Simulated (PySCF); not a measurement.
## Run report: SiClF, geometry relaxation

System: SiClF, SMILES F[Si]Cl.
Method: PBE0-D3(BJ)/def2-SVP geometry optimisation, gas phase (PySCF 2.14.0).

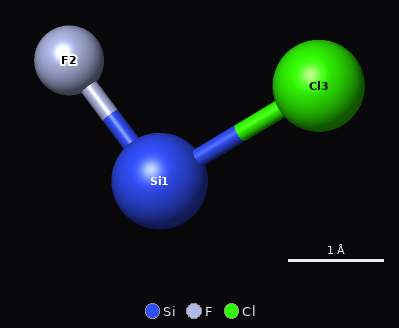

Fig. 1: The starting structure (ball-and-stick view, seen at a tilt; atoms are numbered from 1 in the order of the input). Bond lengths as drawn: Cl–Si 2.05 Å and F–Si 1.61 Å.

The input:
```
{"job": {"xc": "PBE0", "basis": "def2-SVP", "d3": "d3bj", "grid": 2, "kind": "geom", "shake": 0.01}, "charge": 0, "multiplicity": 1}
Si     0.206240     0.401341    -0.663019
F      1.200457     0.187983     0.581011
Cl    -1.412165    -0.621726     0.075380
```

The first line tells a small driver script what to run in PySCF; the rest is the geometry in Å.

Run on 1 CPU thread, shared host.

Launch command:
```bash
OMP_NUM_THREADS=1 python <driver script> task.json out
```

Output:
```
step   0  E = -848.92237967  max force = 0.013682
step   1  E = -848.92334604  max force = 0.004058
step   2  E = -848.92341970  max force = 0.001698
step   3  E = -848.92343667  max force = 0.000267
step   4  E = -848.92343741  max force = 0.000110
optimisation converged
```

Trajectory as extended XYZ (Å, eV, eV/Å), 5 frames, from step=0 to step=4:
```
3
Properties=species:S:1:pos:R:3:forces:R:3 step=0 energy=-23100.35457
Si    0.2062    0.4013   -0.6630    0.0042   0.3510  -0.7035
F     1.2005    0.1880    0.5810    0.6640  -0.0113   0.5642
Cl   -1.4122   -0.6217    0.0754   -0.6682  -0.3397   0.1394
3
Properties=species:S:1:pos:R:3:forces:R:3 step=1 energy=-23100.38087
Si    0.2221    0.3786   -0.7092   -0.1080  -0.1297   0.1759
F     1.2684    0.1820    0.5284   -0.1007   0.0065  -0.0996
Cl   -1.4518   -0.6667    0.0279    0.2087   0.1233  -0.0763
3
Properties=species:S:1:pos:R:3:forces:R:3 step=2 energy=-23100.38287
Si    0.2200    0.3779   -0.7094   -0.0687  -0.0597   0.0676
F     1.2630    0.1797    0.5269   -0.0187   0.0039  -0.0285
Cl   -1.4442   -0.6637    0.0296    0.0873   0.0558  -0.0391
3
Properties=species:S:1:pos:R:3:forces:R:3 step=3 energy=-23100.38334
Si    0.2173    0.3765   -0.7084   -0.0137   0.0005  -0.0082
F     1.2621    0.1788    0.5248    0.0129  -0.0022   0.0082
Cl   -1.4406   -0.6614    0.0307    0.0008   0.0016   0.0000
3
Properties=species:S:1:pos:R:3:forces:R:3 step=4 energy=-23100.38336
Si    0.2165    0.3763   -0.7085   -0.0052   0.0020  -0.0042
F     1.2631    0.1787    0.5235    0.0057  -0.0020   0.0018
Cl   -1.4408   -0.6611    0.0321   -0.0005   0.0000   0.0024
```

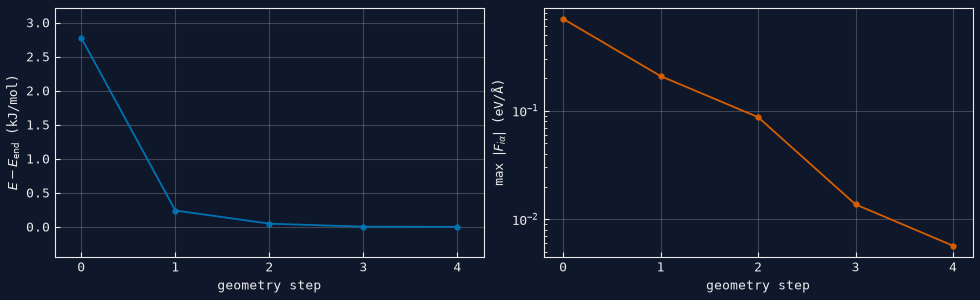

Fig. 2: Progress of the relaxation, step by step (steps are counted from 0).

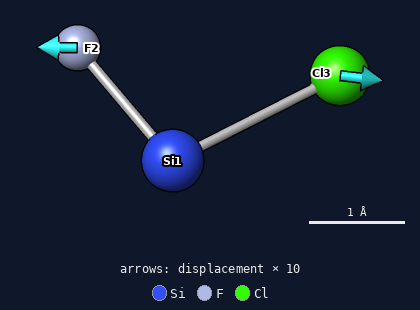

Fig. 3: The starting structure with the displacements as teal arrows, magnified 10 times (ball-and-stick view, seen at a tilt). The two geometries are laid on each other by the best rigid fit. Over 4 geometry steps the energy falls by 2.78 kJ/mol. Largest force component: 0.7 eV/Å at the start, 0.0057 eV/Å at the end. The atom that moves furthest after the best rigid fit is Cl3 (0.048 Å). By element the largest moves are Cl 0.048 Å, F 0.045 Å, Si 0.006 Å. Among the contacts that change: Si1–Cl3 2.052 → 2.091 Å, Si1–F2 1.607 → 1.629 Å. Among the angles that change: F2–Si1–Cl3 98.2° → 100.4°. (Atoms are counted from 1 in the order of the input.)

Results in brief:

| quantity | value |
| --- | --- |
| outcome | converged |
| total energy | −848.923437 hartree |
| dipole moment | 1.13 D |
| point group | Cs |
| wall time | 6.7 s |
| peak memory | 0.28 GiB |

Hardware used: one thread of Arm Neoverse N1. The machine was shared with other jobs.
